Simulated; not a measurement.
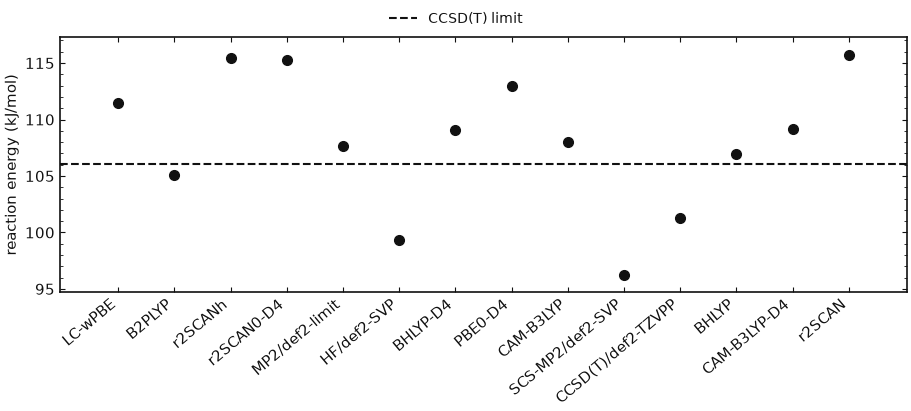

Electronic reaction energy of SiHSeF₃ (F[Si](F)(F)[SeH]) + CH₃FZn ([CH3][Zn][F]) → CH₃FSeZn ([F][Zn][CH2][SeH]) + SiHF₃ (F[SiH](F)F) (SMILES in brackets) at several levels (functionals in def2-TZVPP unless a basis is named), isolated molecules at PBE0-D4 triple-zeta geometries, minima by their frequencies, no zero-point or thermal terms. The line is frozen-core CCSD(T) at the basis limit (MP2 extrapolated from triple and quadruple zeta, plus CCSD(T) less MP2 in a smaller set). Choice of cores on heavy atoms: Zn/Cu 3s3p. B2PLYP holds a correlation term that converges slowly with the basis, so part of the distance to the limit is basis error. No dispersion term is added to LC-wPBE, B2PLYP, r2SCANh, CAM-B3LYP, BHLYP and r2SCAN. The distance of HF/def2-SVP, SCS-MP2/def2-SVP and CCSD(T)/def2-TZVPP to the limit includes basis error. The limit lies 4.8 kJ/mol from CCSD(T)/def2-TZVPP, so the line itself is uncertain by a part of that.

What do zero-point energy and temperature add?

Zero-point change −1.9 kJ/mol; at 298.15 K and 1 bar the CCSD(T) limit plus thermal terms gives an enthalpy of reaction of 102.5 and a free energy of 102.4 kJ/mol (harmonic PBE0-D4 modes, ideal gas).

Which level comes closest to the line (CCSD(T) limit), and which misses most?

Closest BHLYP (107.0 kJ/mol), against 106.1 kJ/mol; farthest SCS-MP2/def2-SVP (96.3 kJ/mol).

Caveats: no scalar relativity up to krypton; outer-core shells are correlated without core-valence functions, which makes the correlated values less sure; one conformer of each flexible molecule.
